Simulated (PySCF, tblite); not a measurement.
# C₄H₆N₂Si: geometry, infrared bands and NMR shifts

Aim: predict the infrared bands and NMR shifts of C₄H₆N₂Si (`[SiH3]c1cccnn1`).

Programs: tblite 0.8.0 and PySCF 2.14.0, with density-fitted response routines of our own. Each step states its level of theory. These are calculated values for one molecule in the gas phase, unless marked as measured. Atoms count from 0, in the outputs and in this text.

**1. The starting structure**

13 atoms, charge 0, multiplicity 1; geometry from: force field or distance geometry start.

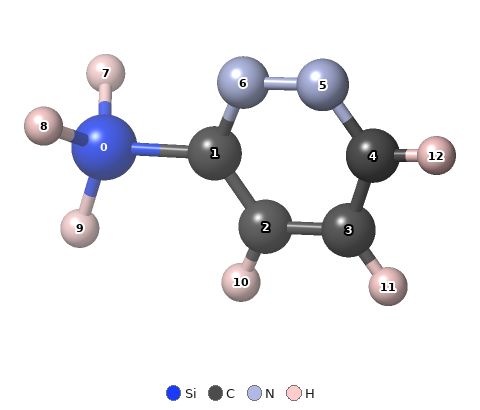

As it starts; silicon blue, carbon dark grey, nitrogen light blue, hydrogen pink, atoms numbered.

**2. Relaxing the molecule with GFN2-xTB**

Job settings and geometry (Å):

```
{"job": {"kind": "relax", "xc": "GFN2-xTB", "basis": "xTB"}, "charge": 0, "multiplicity": 1}
Si     2.322200     0.131900     0.230900
C      0.487600    -0.176100     0.133700
C     -0.372500     0.760300    -0.399400
C     -1.751100     0.512800    -0.467800
C     -2.152600    -0.716500     0.057500
N     -1.302200    -1.614700     0.570200
N      0.018100    -1.362800     0.623500
H      2.968000    -0.943300    -0.535600
H      2.705500    -0.027800     1.641900
H      2.676700     1.456400    -0.246400
H      0.029100     1.699500    -0.782100
H     -2.422000     1.229200    -0.877300
H     -3.211300    -0.948500     0.033000
```

On the command line:

```console
> OMP_NUM_THREADS=1 python probes_run.py task.json out
```

This one command runs all jobs of the session in turn.

**Question.** This job is followed by: GFN2-xTB harmonic vibrations, gas phase; GIAO PBE0/pcSseg-1 NMR shielding, non-relativistic, gas phase. What will the session give for the following? strongest single infrared mode (GFN2-xTB); zero-point energy (GFN2-xTB); ¹³C shifts against TMS (PBE0/pcSseg-1); ¹H shifts against TMS (PBE0/pcSseg-1, means over atoms taken as alike); ²⁹Si shifts against TMS (PBE0/pcSseg-1); ¹⁵N shifts against NH3 (PBE0/pcSseg-1); surface potential, least and greatest.

The runs gave:

| quantity | value |
| --- | --- |
| strongest single infrared mode (GFN2-xTB) | 787 cm⁻¹, 446 km/mol |
| zero-point energy (GFN2-xTB) | 54.5 kcal/mol |
| ¹³C shifts against TMS (PBE0/pcSseg-1) | 167.7, 153.6, 137.0, 128.1 ppm |
| ¹H shifts against TMS (PBE0/pcSseg-1, means over atoms taken as alike) | 9.50, 7.79, 7.34, 4.69 ppm |
| ²⁹Si shifts against TMS (PBE0/pcSseg-1) | -72.4 ppm |
| ¹⁵N shifts against NH3 (PBE0/pcSseg-1) | 497.5, 471.8 ppm |
| surface potential, least and greatest | -1.93 V and 1.36 V |

Relaxing lowered the energy by 0.210 eV in 32 steps; the close pair that moved most is N5–N6, from 1.345 to 1.299 Å. The lowest mode is imaginary (39i cm⁻¹), so the xTB geometry is not a minimum. The strongest single mode, at 787 cm⁻¹, moves mainly H9, H7 and H8. Unscaled tight-binding wavenumbers are off by several per cent, some by more. Its intensities can rank the bands wrongly. At PBE0/pcSseg-1: The widest tensor belongs to N6: span 961 ppm, with a paramagnetic part of -554 ppm. NICS(1)zz of -28 ppm above the planar ring from C1 marks a diatropic (aromatic) ring current. By nearest atom (PBE0/pcSseg-1), the HOMO sits on N5, N6 about 39 % each; C1, C4 about 7 % each and the LUMO on N6 26 %; C3 22 %.

Wall-clock times with 13 atoms in the input: PBE0/pcSseg-1 NMR shielding in PySCF, 22 s, on one thread of Arm Neoverse V1. The hosts were shared, so the times are rough.
